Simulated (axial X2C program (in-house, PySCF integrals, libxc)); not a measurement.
Relativistic diatomic calculation for BaC

- system: BaC, single determinant with M_S = 1 and |Λ| = 0 (not the lowest found).
- method: PBE0, spin-free X2C-1e, Ba dyall-cv3z, C dyall-v3z (cores contracted) (axial X2C program (in-house, PySCF integrals, libxc))

The input:
```
{"zs": [56, 6], "q": 0, "bas": ["dyall-cv3z", "dyall-v3z"], "levels": ["PBE0", "HF", "PW91"], "cc": true, "r0": 2.28, "thr": -2.0, "nmax": 90, "npts": 10, "nst": 2, "ntry": 6}
```

The line is the task of a batch: nuclear charges, charge, bases, the levels to run, a first guess of the distance and further settings. This report covers PBE0 without spin-orbit coupling. The log is that of the reference distance 2.489 Å, started from orbitals converged before.

Hardware: 1 thread of AMD EPYC (Zen 5), 24 GiB of memory available, shared host.

Launched within a batch (the task file carries these settings):
```bash
python <driver script> task.json out
```

Log:
```
spin-free X2C-1e  PBE0
basis functions 187  fitting functions 977  grid points 5083
iter        total energy     max residual
   1      -8172.369188102     2.95e-05
   2      -8172.369188113     1.41e-05
   3      -8172.369188116     2.51e-06
converged
one-electron -11297.28362986  Coulomb 3258.54238509  exact exchange -50.53327812  xc functional -154.53039961  nuclear repulsion 71.43573438
```

The points of the curve:

```
R (Å)   E (hartree)  dipole (D; origin at the first atom, positive when the second is positive)  highest filled (eV)  lowest empty (eV)
2.165  −8172.348252                                                                       −3.04                −3.23              −1.99
2.265  −8172.359500                                                                       −2.39                −3.34              −1.90
2.340  −8172.364872                                                                       −2.49                −3.40              −1.77
2.414  −8172.367964                                                                       −2.75                −3.47              −1.76
2.489  −8172.369188                                                                       −3.08                −3.53              −1.80
2.576  −8172.368745                                                                       −3.50                −3.61              −1.86
2.663  −8172.366766                                                                       −3.94                −3.68              −1.91
2.775  −8172.362619                                                                       −4.51                −3.77              −1.98
2.912  −8172.355990                                                                       −5.20                −3.88              −2.07
```

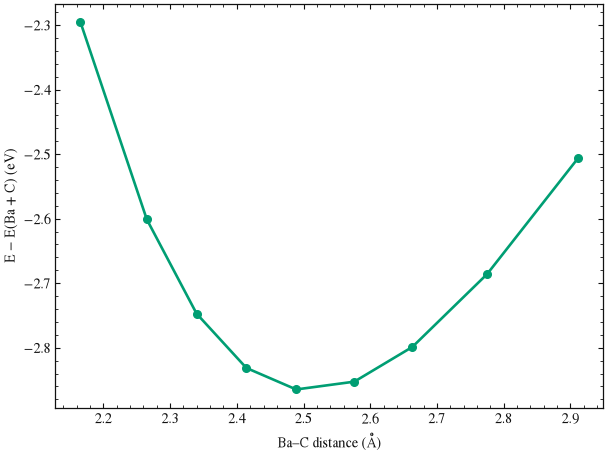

**Figure 1.** Energy at 9 bond lengths, for one set of occupations held fixed; the line joins the points. A polynomial of degree 6 through 9 points gives rₑ = 2.510 Å, ωₑ = 409.5 cm⁻¹, ωₑxₑ = 1.9 cm⁻¹ and Bₑ = 0.2423 cm⁻¹. The minimum lies 2.87 eV below Ba + C, each computed as one determinant at the same level.

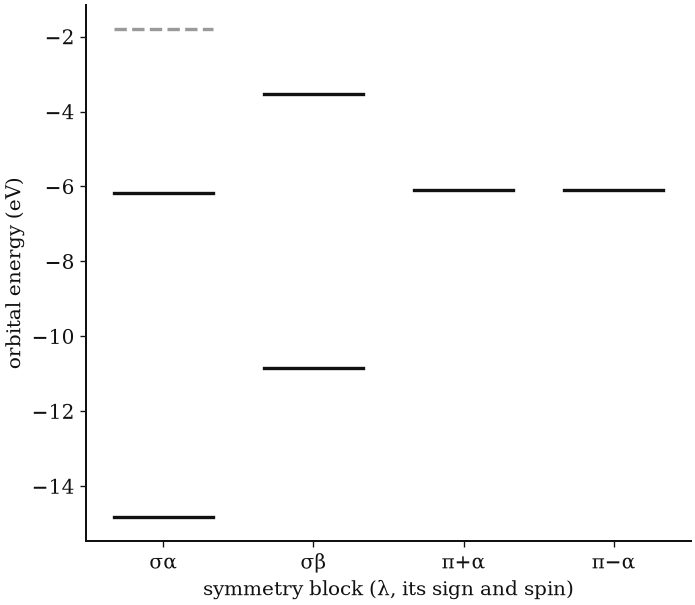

**Figure 2.** Orbital energies near the frontier at 2.49 Å, filled (solid) and empty (dashed); a label such as π−α means λ = −1 and α spin. The highest filled orbital (σβ; 78 % Ba s, 13 % Ba p) lies at −3.53 eV, the lowest empty one (σα; 83 % Ba s, 9 % Ba d) at −1.80 eV.

Summary:

- outcome: converged
- bond length rₑ: 2.510 Å
- ωₑ: 409.5 cm⁻¹
- energy at the minimum: −8172.36925 hartree
- depth below the fragments: 2.87 eV
- largest ⟨S²⟩ along the curve: 3.00
- wall time: 3.7 s
- peak memory: 0.91 GiB

Notes:

⟨S²⟩ reaches 3.00 where a pure state of this multiplicity has 2.00, so the determinant is spin-contaminated. To bear in mind: 9 of the 10 points asked for were kept.
